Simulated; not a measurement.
# CsK3: a trial structure relaxed, part 2 of 4

Where does CsK3 go from the start given, A15 type (Pm-3n, No. 223)?

DFT PBE, scalar-relativistic, plane waves, PAW. Earlier steps stand in the parts before.

## Step 3: Full relaxation

Contents of input.yaml:

```yaml
crystal:
  lattice:
    - [7.967056297, 0.0, 0.0]
    - [0.0, 7.967056297, 0.0]
    - [0.0, 0.0, 7.967056297]
  atoms:
    - { symbol: K, position: [0.0, 0.5, 0.25] }
    - { symbol: K, position: [0.0, 0.5, 0.75] }
    - { symbol: K, position: [0.25, 0.0, 0.5] }
    - { symbol: K, position: [0.75, 0.0, 0.5] }
    - { symbol: K, position: [0.5, 0.75, 0.0] }
    - { symbol: K, position: [0.5, 0.25, 0.0] }
    - { symbol: Cs, position: [0.0, 0.0, 0.0] }
    - { symbol: Cs, position: [0.5, 0.5, 0.5] }
basis:
  ecutwfc: 420
kpoints:
  mp_grid: { grid: [6, 6, 6] }
hamiltonian:
  xc: pbe
scf:
  occupations: { method: gaussian, width: 0.1 }
output:
  forces: true
  stress: true
  eigenvalues: true
relax:
  adjacent_minimum: "off"
  f_tol: 0.01
  max_steps: 80
  cell: { stress_tol: 0.05 }
```

The run is started by

```console
$ dft run input.yaml --threads 1 --pin off --max-ram 2560MiB --backend cpu --events-out ev --progress --plain --runs-dir out
```

Output:

```text
Warning: RAYON_NUM_THREADS=1 ignored (pool sized by the plan → 1); use --threads N
Engine: dft, aarch64-unknown-linux-gnu
Pseudopotentials: kind: paw
Pseudopotential: K, paw, valence charge 9, recommended cutoff 420 eV (normal), K.paw
Pseudopotential: Cs, paw, valence charge 9, recommended cutoff 420 eV (normal), Cs.paw
Functional definition: PBE
  parameter kappa = 0.804
  parameter beta = 0.06672455060314922
  exchange = pbe_x(kappa = kappa, mu = beta*pi^2/3)
  correlation = pbe_c(beta = beta)
Crystal: 8 atoms, lattice volume = 505.701 Å³
Basis set: ecut = 420 eV, 9843 PW (Γ), exchange–correlation on 108×108×108 points (8 copies of the dense FFT grid, shifted against one another)
Bands: 44, of which v1, the nominal top of the filled ones, is band 36 counted from 1 (35 counted from 0)
Symmetry: 48 space group operations
Space group: Pm-3n (ITA 223), of the structure as read, at distance tolerance 8.0e-5 Å
k-points: 20 of 216
Non-local potential: K, projectors of the file, l = 0: 3, l = 1: 2, l = 2: 2
Non-local potential: Cs, projectors of the file, l = 0: 3, l = 1: 2, l = 2: 2, l = 3: 2
PAW form: soft (Blöchl's): semilocal exchange-correlation on the pseudo side does not see the compensation charge
PAW one-centre angular grid: K, 110 points (default); XC on 64 Gauss nodes
PAW one-centre angular grid: Cs, 194 points (default); XC on 64 Gauss nodes
Initial density: superposition of atomic densities (neutral atoms: chi_scale 0, normalization atom), corrected by the library's trained network
Initial wavefunctions: pseudopotential atomic-orbital guess
Functional: x = pbe(κ = 0.804, μ = 0.2195149727645171), c = pbe(β = 0.06672455060314922)
SCF iter   1: F=—  HF=-20567.537953 eV  |F-HF|=—  |Δ(HF+E_count)|=         —  Δρ=1.16e-3  dr2=3.64e-2  ethr=1.77e-3  ⟨swp⟩=12.1  Hψ=4949  notcnv=0
preconditioner: auto → Resta (q_TF=auto, 1.972 Å⁻¹)  ε∞=7.9  [insulator: Δε(μ)=0.144 eV  Ē_g=1.777 eV  σ=0.100 eV  W_gap=0.57  n_scr=80 (ndim 8)  ℏωp=4.7 eV  f_vac=0.000  D(μ)=5.38/eV (n_scr^D=26)  ε∞_Penn≈7.9]
SCF iter   2: F=—  HF=-20567.534952 eV  |F-HF|=—  |Δ(HF+E_count)|=   3.00e-3  Δρ=8.89e-4  dr2=2.21e-2  ethr=5.06e-5  ⟨swp⟩=1.8  Hψ=1091  notcnv=0  defer=1
SCF iter   3: F=—  HF=-20567.529557 eV  |F-HF|=—  |Δ(HF+E_count)|=   5.40e-3  Δρ=3.05e-4  dr2=2.81e-3  ethr=3.07e-5  ⟨swp⟩=2.0  Hψ=938  notcnv=0  defer=1
SCF iter   4: F=—  HF=-20567.528539 eV  |F-HF|=—  |Δ(HF+E_count)|=   1.02e-3  Δρ=6.77e-5  dr2=5.60e-5  ethr=3.90e-6  ⟨swp⟩=2.1  Hψ=1388  notcnv=0  defer=1
SCF iter   5: F=—  HF=-20567.528779 eV  |F-HF|=—  |Δ(HF+E_count)|=   2.40e-4  Δρ=1.94e-5  dr2=4.45e-6  ethr=7.77e-8  ⟨swp⟩=2.7  Hψ=1499  notcnv=0  defer=2
SCF iter   6: F=—  HF=-20567.528779 eV  |F-HF|=—  |Δ(HF+E_count)|=   2.16e-7  Δρ=5.62e-6  dr2=2.53e-7  ethr=6.18e-9  ⟨swp⟩=2.8  Hψ=1518  notcnv=0  defer=2
SCF iter   7: F=-20567.528780 eV  HF=-20567.528780 eV  |F-HF|=7.84e-9  |Δ(HF+E_count)|=   9.33e-8  Δρ=1.53e-6  dr2=3.04e-8  ethr=1.39e-10  ⟨swp⟩=14.2  Hψ=4406  notcnv=0
SCF 1 converged in 7 iterations: F = -20567.528780 eV  dr2 = 3.04e-8
relax step   1: F+E_penalty+E_count = -20567.52877956 eV  Δ(F+E_penalty+E_count) = +0.000e0 eV  max|allowed force component| = 2.173e-18 eV/Å  Δτ_max = 0.0000 Å  P = +1.375 GPa  Ω = 505.701 Å³  (7 SCF iters, dr2 threshold 1.00e-7 eV, accepted)
Crystal: 8 atoms, lattice volume = 530.794 Å³
Basis set: ecut = 420 eV, 10395 PW (Γ), exchange–correlation on 108×108×108 points (8 copies of the dense FFT grid, shifted against one another)
Initial density: handed on by an earlier stage of this run
Initial wavefunctions: those handed on with the density
iter 1 solved again at ethr=1.43e-6 eV; its pass at ethr=3.10e-3 eV (dr2=1.03e-3 eV) is discarded
SCF iter   1: F=—  HF=-20567.717607 eV  |F-HF|=—  |Δ(HF+E_count)|=         —  Δρ=2.96e-4  dr2=1.39e-3  ethr=1.43e-6  ⟨swp⟩=3.3  Hψ=5522  notcnv=0
preconditioner: auto → Kerker (q_TF=auto, 1.956 Å⁻¹)  [metal: Δε(μ)=0.114 eV  Ē_g=1.744 eV  σ=0.100 eV  W_gap=0.47  n_scr=80 (ndim 8)  ℏωp=4.6 eV  f_vac=0.000  D(μ)=5.54/eV (n_scr^D=26)]
SCF iter   2: F=—  HF=-20567.717424 eV  |F-HF|=—  |Δ(HF+E_count)|=   1.83e-4  Δρ=2.02e-4  dr2=7.50e-4  ethr=1.43e-6  ⟨swp⟩=1.0  Hψ=880  notcnv=0
SCF iter   3: F=—  HF=-20567.717446 eV  |F-HF|=—  |Δ(HF+E_count)|=   2.21e-5  Δρ=6.66e-5  dr2=8.65e-5  ethr=1.04e-6  ⟨swp⟩=2.5  Hψ=1370  notcnv=0
SCF iter   4: F=—  HF=-20567.717434 eV  |F-HF|=—  |Δ(HF+E_count)|=   1.16e-5  Δρ=1.94e-5  dr2=8.66e-6  ethr=1.20e-7  ⟨swp⟩=2.1  Hψ=1063  notcnv=0
SCF iter   5: F=—  HF=-20567.717432 eV  |F-HF|=—  |Δ(HF+E_count)|=   1.89e-6  Δρ=7.82e-6  dr2=1.18e-6  ethr=1.20e-8  ⟨swp⟩=2.0  Hψ=1102  notcnv=0
SCF iter   6: F=-20567.717432 eV  HF=-20567.717432 eV  |F-HF|=1.72e-8  |Δ(HF+E_count)|=   3.11e-7  Δρ=2.56e-6  dr2=9.53e-8  ethr=1.11e-9  ⟨swp⟩=8.7  Hψ=3828  notcnv=0
SCF 2 converged in 6 iterations: F = -20567.717432 eV  dr2 = 9.53e-8
relax step   2: F+E_penalty+E_count = -20567.71743179 eV  Δ(F+E_penalty+E_count) = -1.887e-1 eV  max|allowed force component| = 1.574e-17 eV/Å  Δτ_max = 0.0000 Å  P = +1.046 GPa  Ω = 530.794 Å³  energy of the carried Pulay correction = -1.189e-4 eV  (6 SCF iters, dr2 threshold 8.00e-7 eV, accepted)
Crystal: 8 atoms, lattice volume = 610.902 Å³
Basis set: ecut = 420 eV, 11981 PW (Γ), exchange–correlation on 108×108×108 points (8 copies of the dense FFT grid, shifted against one another)
iter 1 solved again at ethr=1.02e-5 eV; its pass at ethr=3.10e-3 eV (dr2=7.37e-3 eV) is discarded
SCF iter   1: F=—  HF=-20568.045263 eV  |F-HF|=—  |Δ(HF+E_count)|=         —  Δρ=6.93e-4  dr2=9.56e-3  ethr=1.02e-5  ⟨swp⟩=2.9  Hψ=5126  notcnv=0
preconditioner: auto → Kerker (q_TF=auto, 1.910 Å⁻¹)  [metal: Δε(μ)=0.020 eV  Ē_g=1.676 eV  σ=0.100 eV  W_gap=0.11  n_scr=80 (ndim 8)  ℏωp=4.2 eV  f_vac=0.000  D(μ)=5.95/eV (n_scr^D=26)]
SCF iter   2: F=—  HF=-20568.043830 eV  |F-HF|=—  |Δ(HF+E_count)|=   1.43e-3  Δρ=4.79e-4  dr2=5.37e-3  ethr=1.02e-5  ⟨swp⟩=1.0  Hψ=880  notcnv=0
SCF iter   3: F=—  HF=-20568.042504 eV  |F-HF|=—  |Δ(HF+E_count)|=   1.33e-3  Δρ=1.75e-4  dr2=7.63e-4  ethr=7.46e-6  ⟨swp⟩=2.5  Hψ=1299  notcnv=0
SCF iter   4: F=—  HF=-20568.042672 eV  |F-HF|=—  |Δ(HF+E_count)|=   1.68e-4  Δρ=4.97e-5  dr2=7.15e-5  ethr=1.06e-6  ⟨swp⟩=2.0  Hψ=1161  notcnv=0
SCF iter   5: F=—  HF=-20568.042657 eV  |F-HF|=—  |Δ(HF+E_count)|=   1.54e-5  Δρ=2.07e-5  dr2=1.10e-5  ethr=9.93e-8  ⟨swp⟩=2.0  Hψ=1097  notcnv=0
SCF iter   6: F=—  HF=-20568.042653 eV  |F-HF|=—  |Δ(HF+E_count)|=   3.53e-6  Δρ=7.11e-6  dr2=9.50e-7  ethr=1.53e-8  ⟨swp⟩=2.9  Hψ=1560  notcnv=0
SCF iter   7: F=-20568.042653 eV  HF=-20568.042653 eV  |F-HF|=1.46e-8  |Δ(HF+E_count)|=   7.88e-9  Δρ=1.78e-6  dr2=4.71e-8  ethr=1.11e-9  ⟨swp⟩=9.2  Hψ=4081  notcnv=0
SCF 3 converged in 7 iterations: F = -20568.042653 eV  dr2 = 4.71e-8
relax step   3: F+E_penalty+E_count = -20568.04265323 eV  Δ(F+E_penalty+E_count) = -3.252e-1 eV  max|allowed force component| = 5.154e-18 eV/Å  Δτ_max = 0.0000 Å  P = +0.324 GPa  Ω = 610.902 Å³  energy of the carried Pulay correction = -4.630e-4 eV  (7 SCF iters, dr2 threshold 8.00e-7 eV, accepted)
Crystal: 8 atoms, lattice volume = 655.195 Å³
Basis set: ecut = 420 eV, 12893 PW (Γ), exchange–correlation on 108×108×108 points (8 copies of the dense FFT grid, shifted against one another)
iter 1 solved again at ethr=1.51e-6 eV; its pass at ethr=3.10e-3 eV (dr2=1.09e-3 eV) is discarded
SCF iter   1: F=—  HF=-20568.094283 eV  |F-HF|=—  |Δ(HF+E_count)|=         —  Δρ=2.79e-4  dr2=1.59e-3  ethr=1.51e-6  ⟨swp⟩=4.0  Hψ=5719  notcnv=0
preconditioner: auto → Kerker (q_TF=auto, 1.888 Å⁻¹)  [metal: Δε(μ)=0.017 eV  Ē_g=1.640 eV  σ=0.100 eV  W_gap=0.10  n_scr=80 (ndim 8)  ℏωp=4.1 eV  f_vac=0.000  D(μ)=6.19/eV (n_scr^D=26)]
SCF iter   2: F=—  HF=-20568.094161 eV  |F-HF|=—  |Δ(HF+E_count)|=   1.22e-4  Δρ=1.90e-4  dr2=9.07e-4  ethr=1.51e-6  ⟨swp⟩=1.0  Hψ=880  notcnv=0
SCF iter   3: F=—  HF=-20568.093965 eV  |F-HF|=—  |Δ(HF+E_count)|=   1.97e-4  Δρ=6.96e-5  dr2=1.40e-4  ethr=1.26e-6  ⟨swp⟩=2.8  Hψ=1445  notcnv=0
SCF iter   4: F=—  HF=-20568.094542 eV  |F-HF|=—  |Δ(HF+E_count)|=   5.78e-4  Δρ=2.00e-5  dr2=1.33e-5  ethr=1.94e-7  ⟨swp⟩=1.9  Hψ=942  notcnv=0
SCF iter   5: F=—  HF=-20568.094540 eV  |F-HF|=—  |Δ(HF+E_count)|=   2.82e-6  Δρ=8.54e-6  dr2=1.91e-6  ethr=1.84e-8  ⟨swp⟩=2.0  Hψ=1155  notcnv=0
SCF iter   6: F=-20568.094539 eV  HF=-20568.094539 eV  |F-HF|=4.60e-8  |Δ(HF+E_count)|=   6.19e-7  Δρ=2.97e-6  dr2=1.90e-7  ethr=3.65e-10  ⟨swp⟩=7.3  Hψ=4580  notcnv=0
SCF 4 converged in 6 iterations: F = -20568.094539 eV  dr2 = 1.90e-7
relax step   4: F+E_penalty+E_count = -20568.09453886 eV  Δ(F+E_penalty+E_count) = -5.189e-2 eV  max|allowed force component| = 5.837e-18 eV/Å  Δτ_max = 0.0000 Å  P = +0.064 GPa  Ω = 655.195 Å³  energy of the carried Pulay correction = -6.331e-4 eV  (6 SCF iters, dr2 threshold 2.63e-7 eV, accepted)
Crystal: 8 atoms, lattice volume = 667.197 Å³
Basis set: ecut = 420 eV, 13133 PW (Γ), exchange–correlation on 108×108×108 points (8 copies of the dense FFT grid, shifted against one another)
iter 1 solved again at ethr=8.04e-8 eV; its pass at ethr=3.10e-3 eV (dr2=5.79e-5 eV) is discarded
SCF iter   1: F=—  HF=-20568.096384 eV  |F-HF|=—  |Δ(HF+E_count)|=         —  Δρ=6.80e-5  dr2=8.89e-5  ethr=8.04e-8  ⟨swp⟩=4.8  Hψ=5682  notcnv=0
preconditioner: auto → Kerker (q_TF=auto, 1.883 Å⁻¹)  [metal: Δε(μ)=0.016 eV  Ē_g=1.631 eV  σ=0.100 eV  W_gap=0.09  n_scr=80 (ndim 8)  ℏωp=4.1 eV  f_vac=0.000  D(μ)=6.25/eV (n_scr^D=26)]
SCF iter   2: F=—  HF=-20568.096780 eV  |F-HF|=—  |Δ(HF+E_count)|=   3.96e-4  Δρ=4.50e-5  dr2=5.08e-5  ethr=8.04e-8  ⟨swp⟩=1.0  Hψ=880  notcnv=0
SCF iter   3: F=—  HF=-20568.096768 eV  |F-HF|=—  |Δ(HF+E_count)|=   1.22e-5  Δρ=1.59e-5  dr2=8.05e-6  ethr=7.06e-8  ⟨swp⟩=2.4  Hψ=1237  notcnv=0
SCF iter   4: F=—  HF=-20568.097083 eV  |F-HF|=—  |Δ(HF+E_count)|=   3.15e-4  Δρ=4.64e-6  dr2=7.08e-7  ethr=1.12e-8  ⟨swp⟩=2.0  Hψ=963  notcnv=0
SCF iter   5: F=—  HF=-20568.097083 eV  |F-HF|=—  |Δ(HF+E_count)|=   1.86e-7  Δρ=1.97e-6  dr2=9.83e-8  ethr=9.84e-10  ⟨swp⟩=2.0  Hψ=1037  notcnv=0
SCF iter   6: F=-20568.097083 eV  HF=-20568.097083 eV  |F-HF|=1.13e-10  |Δ(HF+E_count)|=   2.94e-8  Δρ=6.80e-7  dr2=8.38e-9  ethr=1.44e-11  ⟨swp⟩=5.3  Hψ=4120  notcnv=0
SCF 5 converged in 6 iterations: F = -20568.097083 eV  dr2 = 8.38e-9
relax step   5: F+E_penalty+E_count = -20568.09708285 eV  Δ(F+E_penalty+E_count) = -2.544e-3 eV  max|allowed force component| = 1.086e-17 eV/Å  Δτ_max = 0.0000 Å  P = +0.005 GPa  Ω = 667.197 Å³  energy of the carried Pulay correction = -6.770e-4 eV  (6 SCF iters, dr2 threshold 1.04e-8 eV, accepted)
Basis set: ecut = 420 eV, 13133 PW (Γ), exchange–correlation on 120×120×120 points (8 copies of the dense FFT grid, shifted against one another)
Initial wavefunctions: pseudopotential atomic-orbital guess (no wavefunctions were taken with the density)
iter 1 solved again at ethr=1.45e-7 eV; its pass at ethr=3.10e-3 eV (dr2=1.04e-4 eV) is discarded
SCF iter   1: F=—  HF=-20568.101506 eV  |F-HF|=—  |Δ(HF+E_count)|=         —  Δρ=7.87e-5  dr2=6.13e-6  ethr=1.45e-7  ⟨swp⟩=6.8  Hψ=7300  notcnv=0
preconditioner: auto → Kerker (q_TF=auto, 1.883 Å⁻¹)  [metal: Δε(μ)=0.016 eV  Ē_g=1.631 eV  σ=0.100 eV  W_gap=0.09  n_scr=80 (ndim 8)  ℏωp=4.1 eV  f_vac=0.000  D(μ)=6.24/eV (n_scr^D=26)]
SCF iter   2: F=—  HF=-20568.101272 eV  |F-HF|=—  |Δ(HF+E_count)|=   2.34e-4  Δρ=4.03e-5  dr2=1.41e-6  ethr=8.51e-9  ⟨swp⟩=2.5  Hψ=1567  notcnv=0
SCF iter   3: F=—  HF=-20568.101280 eV  |F-HF|=—  |Δ(HF+E_count)|=   7.75e-6  Δρ=3.48e-6  dr2=1.82e-8  ethr=1.96e-9  ⟨swp⟩=2.0  Hψ=1596  notcnv=0
SCF iter   4: F=—  HF=-20568.101280 eV  |F-HF|=—  |Δ(HF+E_count)|=   4.78e-8  Δρ=3.16e-7  dr2=1.93e-9  ethr=2.53e-11  ⟨swp⟩=2.4  Hψ=1503  notcnv=0
SCF iter   5: F=—  HF=-20568.101280 eV  |F-HF|=—  |Δ(HF+E_count)|=  1.31e-10  Δρ=1.26e-7  dr2=5.36e-10  ethr=2.68e-12  ⟨swp⟩=2.1  Hψ=1027  notcnv=0
SCF iter   6: F=-20568.101280 eV  HF=-20568.101280 eV  |F-HF|=4.37e-11  |Δ(HF+E_count)|=  1.02e-10  Δρ=4.71e-8  dr2=6.33e-11  ethr=1.00e-12  ⟨swp⟩=6.5  Hψ=3676  notcnv=0
SCF 6 converged in 6 iterations: F = -20568.101280 eV  dr2 = 6.33e-11
relax step   6: F+E_penalty+E_count = -20568.10127964 eV  Δ(F+E_penalty+E_count) = -4.197e-3 eV  max|allowed force component| = 1.043e-17 eV/Å  Δτ_max = 0.0000 Å  P = +0.020 GPa  Ω = 667.197 Å³  stress off target by 2.04e-2 GPa  SCF on the basis re-selected at this cell (its energy is not comparable with the rows above)  (6 SCF iters)
basis re-selected at this cell: Δ(F+E_penalty+E_count) = -4.197e-3 eV, ΔP = +0.015 GPa vs the last step (what re-selecting the basis moved, of the pressure what is left beyond the Pulay correction that the steps carried, after the strain that the cell walked since its last selection, with what the two solves' SCF thresholds leave and, on support functions, any second-order correction that the steps lacked; it is no measure of the basis error at this ecutwfc). The dense FFT grid was sized anew with the basis: this SCF ran on 60×60×60 points, the steps before it on 54×54×54, so part of this shift can come from that change (see relax.cell in the input reference). This SCF's stress stands 2.04e-2 GPa from its target on what of the cell is left free (relax.cell.stress_tol is 5.00e-2 GPa) and its largest allowed force component is 1.04e-17 eV/Å (relax.f_tol is 1.00e-2 eV/Å): within both
SCF converged after 6 iterations
Free energy (F): -20568.101280 eV
Harris-Foulkes:  -20568.101280 eV  (|F-HF|=4.37e-11)
Internal energy: -20568.070082 eV  (E = F + TS)
E sigma→0 (E₀):  -20568.085681 eV
Entropy (-TS):   -0.031197 eV (-3.900 meV/atom)
Fermi energy:    1.924761 eV
--- Per-component energies (eV) ---
  E_band       = -1039.102277
  E_kinetic    = 1794.632116
  E_local      = -5371.885468  (includes V_loc(G=0)·N_el)
  E_nonlocal   = 138.213662
  E_hartree    = 1921.192308
  E_xc         = -1148.381265
  E_vxc        = -1227.439745  (∫ρ·V_xc dr)
  E_paw        = -14824.600157  (= ΣΔE_a)
  E_vpaw       = -215.007412  (= ΣTr[D̂ρ^β])
  E_aug_tail   = -0.000022  (compensation charges beyond the density's cutoff)
  E_ewald      = -3077.241256
  E_smearing   = -0.031197  (= −TS)
  E_closure    = 0.000000  (closes the sum)
  Σ components = -20568.101280   (vs F -20568.101280, Δ=0.00e0)
--- Forces (eV/Å), atoms counted from 1 ---
  atom   1  K      0.00000000    -0.00000000    -0.00000000
  atom   2  K     -0.00000000     0.00000000     0.00000000
  atom   3  K      0.00000000     0.00000000     0.00000000
  atom   4  K     -0.00000000    -0.00000000    -0.00000000
  atom   5  K      0.00000000    -0.00000000    -0.00000000
  atom   6  K     -0.00000000     0.00000000     0.00000000
  atom   7  Cs     0.00000000    -0.00000000    -0.00000000
  atom   8  Cs     0.00000000     0.00000000    -0.00000000
  max |Σ_I F_I| component: 2.17e-18 eV/Å
--- Stress (GPa, compression-positive) ---
        0.020416      -0.000000       0.000000
       -0.000000       0.020416       0.000000
        0.000000       0.000000       0.020416
  P = ⅓ Tr σ = 0.0204 GPa (0.204 kbar)
--- Band table (eV; the first three rows and the last of 20) ---
  k-point 0: bands = ["-30.2629", "-30.2624", "-30.2624", "-30.2592", "-30.2592", "-30.2592", "-21.8080", "-21.8080", "-13.7850", "-13.7850", "-13.7804", "-13.7490", "-13.7490", "-13.7490", "-13.7383", "-13.7383", "-13.7383", "-13.7374", "-13.7374", "-13.7374", "-13.7344", "-13.7344", "-13.7344", "-13.7113", "-13.7113", "-13.7113", "-8.6302", "-8.6302", "-8.6302", "-8.6282", "-8.6282", "-8.6282", "-0.0670", "1.7041", "1.7041", "2.1950", "2.1950", "2.1950", "2.2315", "3.0463", "3.0463", "3.0463", "3.3139", "3.3139"]
  k-point 1: bands = ["-30.2628", "-30.2624", "-30.2622", "-30.2594", "-30.2592", "-30.2592", "-21.8080", "-21.8080", "-13.7848", "-13.7832", "-13.7777", "-13.7489", "-13.7489", "-13.7482", "-13.7391", "-13.7391", "-13.7389", "-13.7372", "-13.7365", "-13.7365", "-13.7347", "-13.7347", "-13.7346", "-13.7162", "-13.7113", "-13.7113", "-8.6302", "-8.6300", "-8.6300", "-8.6286", "-8.6283", "-8.6283", "0.0002", "1.4067", "1.7624", "2.0941", "2.2199", "2.2199", "2.7286", "2.8795", "2.8795", "2.9892", "3.0855", "3.3443"]
  k-point 2: bands = ["-30.2627", "-30.2625", "-30.2617", "-30.2600", "-30.2592", "-30.2592", "-21.8080", "-21.8080", "-13.7844", "-13.7831", "-13.7654", "-13.7485", "-13.7485", "-13.7460", "-13.7408", "-13.7398", "-13.7398", "-13.7367", "-13.7359", "-13.7359", "-13.7352", "-13.7349", "-13.7349", "-13.7294", "-13.7113", "-13.7113", "-8.6303", "-8.6296", "-8.6296", "-8.6293", "-8.6286", "-8.6286", "0.1981", "0.9322", "1.9330", "2.2827", "2.2966", "2.2966", "2.5694", "2.6347", "2.6347", "3.0761", "3.2030", "3.3020"]
  k-point 19: bands = ["-30.2609", "-30.2609", "-30.2609", "-30.2609", "-30.2609", "-30.2609", "-21.8080", "-21.8080", "-13.7487", "-13.7487", "-13.7487", "-13.7487", "-13.7487", "-13.7487", "-13.7459", "-13.7459", "-13.7386", "-13.7386", "-13.7386", "-13.7386", "-13.7386", "-13.7386", "-13.7367", "-13.7367", "-13.7367", "-13.7367", "-8.6297", "-8.6297", "-8.6297", "-8.6297", "-8.6297", "-8.6297", "1.5083", "1.5083", "1.5083", "1.5083", "1.5083", "1.5083", "1.7024", "1.7024", "3.7152", "3.7152", "3.7152", "3.7152"]
--- Relaxed structure (5 steps of the walk, 5 accepted, 1 SCFs on fresh bases) ---
  F+E_penalty+E_count = -20568.10127964 eV   max|allowed force component| = 1.043e-17 eV/Å   (the final SCF, on the basis selected at the relaxed cell)
  cell:  # Å, volume = 667.1967 Å³
    - [8.738119082654107, 2.7604995869550378e-33, 5.135813185032633e-34]
    - [7.976559853003801e-33, 8.738119082654107, 2.8888949165808538e-34]
    - [5.135813185032633e-34, 2.8888949165808538e-34, 8.738119082654107]
  atoms:
    - { symbol: K, position: [8.362421786587895e-35, 0.5, 0.25] }
    - { symbol: K, position: [7.858803649445112e-35, 0.5, 0.75] }
    - { symbol: K, position: [0.25, -1.5820298184667008e-34, 0.5] }
    - { symbol: K, position: [0.75, -3.7334628932404493e-35, 0.5] }
    - { symbol: K, position: [0.5, 0.75, 9.31693553714131e-36] }
    - { symbol: K, position: [0.5, 0.25, 1.510854411428332e-36] }
    - { symbol: Cs, position: [8.400193146873599e-35, -3.003216594383428e-35, 1.334588063428349e-35] }
    - { symbol: Cs, position: [0.5, 0.5, 0.5] }
```

Wall time 3.1 min (1 thread of Arm Neoverse V2, shared host); peak memory 0.89 GiB.

The steps of the relaxation:

| step | energy from step 1 (eV/cell) | largest force component (eV/Å) | pressure (GPa) | volume (Å³) |
| --- | --- | --- | --- | --- |
| 1 | 0.0000 | 0.0000 | 1.37 | 505.70 |
| 2 | -0.1887 | 0.0000 | 1.05 | 530.79 |
| 3 | -0.5139 | 0.0000 | 0.32 | 610.90 |
| 4 | -0.5658 | 0.0000 | 0.06 | 655.19 |
| 5 | -0.5683 | 0.0000 | 0.01 | 667.20 |
| 6 | -0.5725 | 0.0000 | 0.02 | 667.20 |

Step 1 is the start. Step 6 repeats the geometry before it on a plane-wave basis chosen anew for that cell, so its energy need not be comparable with the rows above.

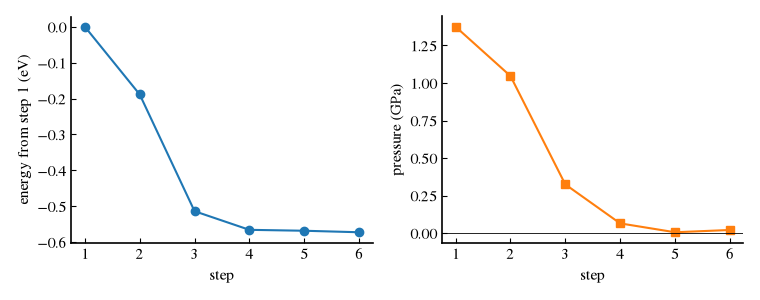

Energy and pressure along the relaxation.

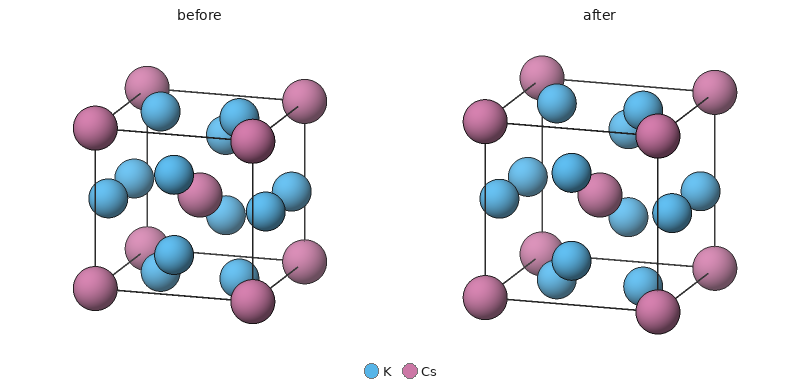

The structure before (left) and after (right) the relaxation, drawn at the same scale.

|  | before | after | change |
| --- | --- | --- | --- |
| a (Å) | 7.967 | 8.738 | +9.7 % |
| b (Å) | 7.967 | 8.738 | +9.7 % |
| c (Å) | 7.967 | 8.738 | +9.7 % |
| volume (Å³/atom) | 63.21 | 83.40 | +31.9 % |
| shortest distance (Å) | 3.984 | 4.369 | +9.7 % |
| space group (0.01 Å) | Pm-3n | Pm-3n | same |

Forces and stress were held to the start's 48 operations: a distortion of lower symmetry was not tested.

(Continued in part 3 of 4.)
